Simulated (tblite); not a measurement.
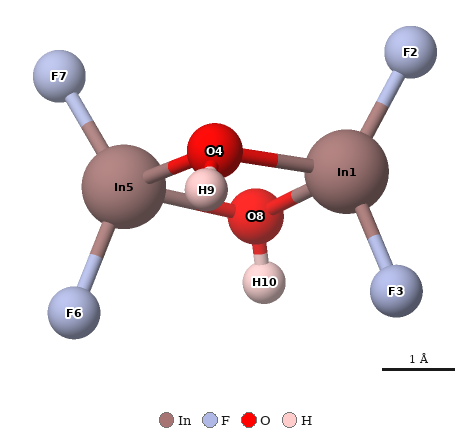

Figure 1. The structure (ball-and-stick view, seen at a tilt; atoms are numbered from 1 in the order of the input). Sticks mark near contacts.

**In₂H₂O₂F₄ (charge −1): polarizability calculation**

The run: polarizability calculation of In₂H₂O₂F₄, charge −1, multiplicity 2. Method and program: GFN1-xTB, R-SCC, ALPB solvent dmf (tblite 0.8.0).

The geometry is that of the parent species in another charge or spin state. The geometry comes from this level: GFN2-xTB.

Input (calc.py)
```python
"""GFN1-xTB finite-field polarizability"""
import json
import numpy as np
from tblite.interface import Calculator
from tblite.library import ffi
from tblite.interface import symbols_to_numbers

geometry = """
In     0.319410     1.545450     0.251130
F      0.558930     2.379930     1.970110
F      0.401110     2.302590    -1.534340
O      1.388800    -0.283380     0.090640
In    -0.311910    -1.558340     0.157010
F     -0.507960    -2.190550    -1.668450
F     -0.442070    -2.517490     1.822230
O     -1.384890     0.276820     0.183490
H      1.943870    -0.374000    -0.695660
H     -1.965290     0.418970    -0.576160
"""
lines = [l.split() for l in geometry.strip().splitlines()]
symbols = [l[0] for l in lines]
numbers = np.array(symbols_to_numbers(symbols))
positions = np.array([l[1:4] for l in lines], float) / 0.5291772

def dipole(field):
    xtb = Calculator("GFN1-xTB", numbers, positions, charge=-1, uhf=1)
    xtb.set("verbosity", 0)
    xtb.set("accuracy", 30)
    xtb.set("guess", 0)  # sad
    xtb.add("alpb-solvation", "dmf")
    xtb.add("electric-field", ffi.new("double[3]", list(field)))
    return xtb.singlepoint()

F = 0.0005  # field step, atomic units
res = dipole([0.0, 0.0, 0.0])
alpha = np.array([(dipole(F * v).get('dipole') - dipole(-F * v).get('dipole')) / (2 * F) for v in np.eye(3)])
print(f"E = {res.get('energy'):.8f} Eh")
print("polarizability tensor (bohr^3)")
for row in alpha:
    print("".join(f"{v:12.4f}" for v in row))
w = np.linalg.eigvalsh((alpha + alpha.T) / 2)
print("principal values", np.round(w, 3), " isotropic %.3f" % w.mean())
out = {k: np.asarray(res.get(k)).tolist() for k in ("energy", "gradient", "charges", "dipole", "orbital-energies", "orbital-occupations")}
out.update(symbols=symbols, positions=(positions * 0.529177210903).tolist(), alpha=alpha.tolist())
json.dump(out, open("results.json", "w"))
```

Hardware: 1 thread of Intel Xeon @ 2.50GHz (Skylake/Cascade Lake), 176 GiB of memory available, shared host.

Run as:
```bash
python calc.py
```

What the program printed
```
E = -34.52465555 Eh
polarizability tensor (bohr^3)
     52.8916     44.8687      2.3934
     44.8839    264.8445      5.6108
      2.3921      5.6082     74.0381
principal values [ 43.732  73.91  274.133]  isotropic 130.591
```

Summary

```json
{"quantity": "outcome", "value": "converged"}
{"quantity": "total energy", "value": "−34.524656 hartree"}
{"quantity": "basis functions", "value": "46"}
{"quantity": "largest force", "value": "1.559 eV/Å"}
{"quantity": "peak memory", "value": "0.11 GiB"}
```

Settings chosen away from the usual ones: accuracy; guess; solvent; solvent_model. These settings are looser than, or depart from, a standard set-up, so the numbers are not reference values for this system.

The tblite run behind this (10 atoms in its input) took 0.28 s on one thread of Intel Xeon Platinum 8259CL (Skylake/Cascade Lake). The machine was shared, so the time is rough.
